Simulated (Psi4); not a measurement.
**C2H4N (SMILES [H]/[C]=N/C): UBHLYP/def2-TZVP**

Aim: the energy change on altering one bond length of C2H4N at UBHLYP/def2-TZVP, from 2 runs. 

Program for the calculation: Psi4 1.11.

3 further runs of the same task are left out: 3 set aside as unsound or not needed.

## Step 1: The structure to begin with

C2H4N has 7 atoms, charge 0, and is taken as a doublet. SMILES: `[H]/[C]=N/C`. The coordinates come from a GFN2-xTB relaxation.

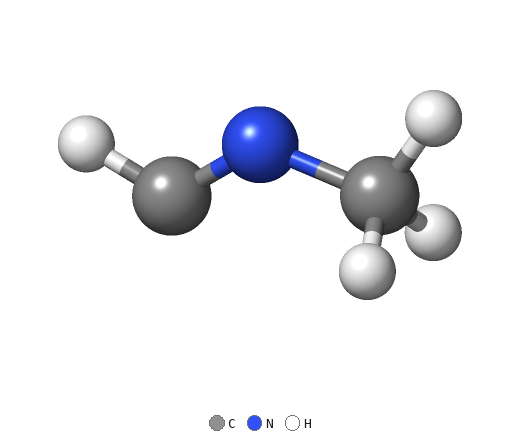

The structure, seen from a chosen angle (carbon grey, nitrogen blue, hydrogen white).

## Step 2: The energy at UBHLYP/def2-TZVP

The input, run.py:

```python
import psi4

psi4.set_memory('1600 MB')
psi4.set_num_threads(1)
psi4.set_output_file('c2h4n.out', False)

geom = psi4.geometry("""
0 2
C     -1.234080    -0.585500    -0.745890
N     -0.626320     0.006110     0.147180
C      0.768900     0.264240     0.287980
H     -2.307290    -0.699770    -0.704770
H      1.333000    -0.665780     0.392390
H      0.903430     0.862130     1.190620
H      1.162370     0.818570    -0.567510
units angstrom
symmetry c1
""")

psi4.set_options({
    'reference': 'uks',
    'puream': True,
    'e_convergence': 1e-09,
    'd_convergence': 1e-08,
    'scf_type': 'pk',
    'dft_radial_points': 99,
    'dft_spherical_points': 590,
    'maxiter': 200,
})

E, wfn = psi4.energy("bhhlyp/def2-TZVP", molecule=geom, return_wfn=True)
print('E =', round(E, 9))
```

The run is started by

```console
$ python run.py
```

c2h4n.out:

```text
[...]
  Running in c1 symmetry.
[...]
  Nuclear repulsion =   65.905960009980774
[...]
  Multiplicity = 2
[...]
  Nalpha       = 12
  Nbeta        = 11
[...]
    Number of basis functions: 117
[...]
   @UKS iter   1:  -133.08637842563525   -5.27212e-01   4.80677e-03 ADIIS/DIIS
[...]
   @UKS iter  15:  -133.24156281545459   -9.60654e-12   6.14069e-09 DIIS
[...]
   @S^2 Observed:                7.563383324E-01
[...]
    Orbital Energies [Eh]
    ---------------------
    Alpha Occupied:
       1A    -14.821794     2A    -10.628507     3A    -10.616458
       4A     -1.068304     5A     -0.838896     6A     -0.655103
       7A     -0.563924     8A     -0.520042     9A     -0.511006
      10A     -0.430576    11A     -0.374689    12A     -0.259312
    Alpha Virtual:
      13A      0.030608    14A      0.084336    15A      0.128883
      16A      0.143092    17A      0.149144    18A      0.167989
      19A      0.212075    20A      0.229484    21A      0.238478
      22A      0.269044    23A      0.301347    24A      0.364672
      25A      0.379701    26A      0.419896    27A      0.446128
[...]
  @UKS Final Energy:  -133.24156281545459
   => Energetics <=
    Nuclear Repulsion Energy =             65.9059600099807739
    One-Electron Energy =                -308.9982321046406355
    Two-Electron Energy =                 119.7984277607436212
    DFT Exchange-Correlation Energy =      -9.9477184815383577
    Empirical Dispersion Energy =           0.0000000000000000
    VV10 Nonlocal Energy =                  0.0000000000000000
    Total Energy =                       -133.2415628154545857
[...]
 Multipole Moments:
 ------------------------------------------------------------------------------------
     Multipole            Electronic (a.u.)      Nuclear  (a.u.)        Total (a.u.)
 ------------------------------------------------------------------------------------
 L = 1.  Multiply by 2.5417464519 to convert [e a0] to [Debye]
 Dipole X            :         -1.9563457            2.2064148            0.2500691
 Dipole Y            :         -0.5438846            0.6031346            0.0592500
 Dipole Z            :         -0.5149544            0.5690615            0.0541070
 Magnitude           :                                                    0.2626265
[...]
```

On the terminal:

```text
E = -133.241562815
```

Wall time 27 s (1 thread of AMD EPYC 9B45 (Zen 5), shared host); peak memory 0.7 GiB.

## Step 3: The distorted shape

The input, job.in:

```
memory 1600 MB

molecule {
  0 2
  C     -1.443318    -0.624211    -0.767005
  N     -0.835558    -0.032601     0.126065
  C      0.768900     0.264240     0.287980
  H     -2.516528    -0.738481    -0.725885
  H      1.333000    -0.665780     0.392390
  H      0.903430     0.862130     1.190620
  H      1.162370     0.818570    -0.567510
  units angstrom
  symmetry c1
  no_reorient
  no_com
}

set reference uks
set puream true
set e_convergence 1e-09
set d_convergence 1e-08
set scf_type pk
set dft_radial_points 99
set dft_spherical_points 590
set maxiter 200

E, wfn = energy('bhhlyp/def2-TZVP', return_wfn=True)
oeprop(wfn, 'DIPOLE', 'MULLIKEN_CHARGES', 'WIBERG_LOWDIN_INDICES')
```

The run is started by

```console
$ psi4 job.in job.out -n 1
```

job.out, shortened:

```text
[...]
  Running in c1 symmetry.
[...]
  Nuclear repulsion =   62.548735438184266
[...]
  Multiplicity = 2
[...]
  Nalpha       = 12
  Nbeta        = 11
[...]
    Number of basis functions: 117
[...]
   @UKS iter   1:  -133.09161871541767   -7.96285e-01   4.37327e-03 ADIIS/DIIS
[...]
   @UKS iter  15:  -133.22505916802962   -1.96962e-11   9.15197e-09 DIIS
[...]
   @S^2 Observed:                7.575430150E-01
[...]
  @UKS Final Energy:  -133.22505916802962
   => Energetics <=
    Nuclear Repulsion Energy =             62.5487354381842664
    One-Electron Energy =                -302.4186356135973028
    Two-Electron Energy =                 116.5476038080051637
    DFT Exchange-Correlation Energy =      -9.9027628006217601
    Empirical Dispersion Energy =           0.0000000000000000
    VV10 Nonlocal Energy =                  0.0000000000000000
    Total Energy =                       -133.2250591680296168
[...]
 Multipole Moments:
 ------------------------------------------------------------------------------------
     Multipole            Electronic (a.u.)      Nuclear  (a.u.)        Total (a.u.)
 ------------------------------------------------------------------------------------
 L = 1.  Multiply by 2.5417464519 to convert [e a0] to [Debye]
 Dipole X            :         17.4243392          -17.0323699            0.3919693
 Dipole Y            :          4.0736652           -3.9903343            0.0833309
 Dipole Z            :          3.2784409           -3.2164650            0.0619759
 Magnitude           :                                                    0.4054935
[...]
  Mulliken Charges: (a.u.)
   Center  Symbol    Alpha    Beta     Spin     Total
       1     C     3.40836  2.74247  0.66589 -0.15083
       2     N     3.68286  3.51311  0.16975 -0.19597
       3     C     3.14695  3.07253  0.07442 -0.21948
       4     H     0.46390  0.38536  0.07854  0.15073
       5     H     0.43479  0.42830  0.00649  0.13692
       6     H     0.42732  0.43070 -0.00338  0.14199
       7     H     0.43581  0.42753  0.00828  0.13665
   Total alpha = 12.00000, Total beta = 11.00000, Total charge =  0.00000
  Wiberg Bond Indices using Orthogonal Lowdin Orbitals:
[...]
```

It took 27 s on 1 thread of AMD EPYC 9B45 (Zen 5), shared host; peak memory 0.71 GiB.

## Step 4: Summary of results

At UBHLYP/def2-TZVP:

```
                                                         quantity          value
                                        first shape: total energy  -133.24156 Eh
                                       first shape: dipole moment         0.67 D
                  first shape: HOMO energy (highest over α and β)       -7.06 eV
                   first shape: LUMO energy (lowest over α and β)       -0.63 eV
                                                first shape: ⟨S²⟩          0.756
                                    distorted shape: total energy  -133.22506 Eh
                                   distorted shape: dipole moment         1.03 D
              distorted shape: HOMO energy (highest over α and β)       -6.89 eV
               distorted shape: LUMO energy (lowest over α and β)       -0.59 eV
                                            distorted shape: ⟨S²⟩          0.758
energy change with the N2–C3 bond stretched from 1.426 to 1.640 Å       0.449 eV
```

With the N2–C3 bond stretched from 1.426 to 1.640 Å the energy rises by 0.45 eV (43.3 kJ/mol). The first shape isn't relaxed at this level, so the change isn't measured from a minimum.
